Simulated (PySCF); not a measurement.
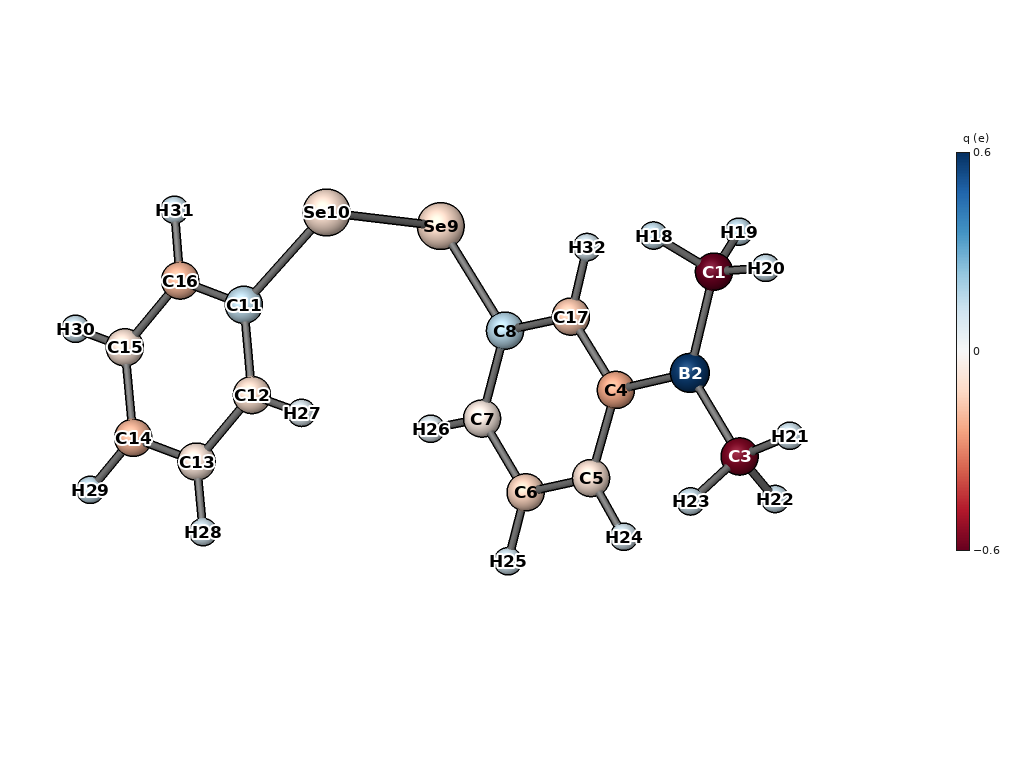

Atoms are coloured by their ESP-fitted charges. The computed structure is the end point of a GFN2-xTB optimisation. No frequency run is at hand to confirm it as a minimum. Method: PBE0/def2-SVP, gas phase (PySCF 2.14.0).

Give the ESP-fitted charges atom by atom.

| atom | value (e) |
| --- | --- |
| C1 | −0.60 |
| B2 | 0.58 |
| C3 | −0.56 |
| C4 | −0.23 |
| C5 | −0.09 |
| C6 | −0.13 |
| C7 | −0.05 |
| C8 | 0.17 |
| Se9 | −0.11 |
| Se10 | −0.09 |
| C11 | 0.16 |
| C12 | −0.10 |
| C13 | −0.07 |
| C14 | −0.20 |
| C15 | −0.08 |
| C16 | −0.20 |
| C17 | −0.16 |
| H18 | 0.14 |
| H19 | 0.15 |
| H20 | 0.12 |
| H21 | 0.12 |
| H22 | 0.13 |
| H23 | 0.13 |
| H24 | 0.11 |
| H25 | 0.12 |
| H26 | 0.07 |
| H27 | 0.08 |
| H28 | 0.11 |
| H29 | 0.14 |
| H30 | 0.13 |
| H31 | 0.13 |
| H32 | 0.10 |

The geometry is semi-empirical. Around B, Se such bond lengths and angles can be off by a tenth of an ångström or more and by several degrees, and values that hang on the shape move with them.

Cost: the PySCF run behind this (32 atoms in its input) took 3.4 min on one thread of Arm Neoverse N1, with a peak memory of 0.68 GiB. The host was shared with other jobs, which can slow a run.
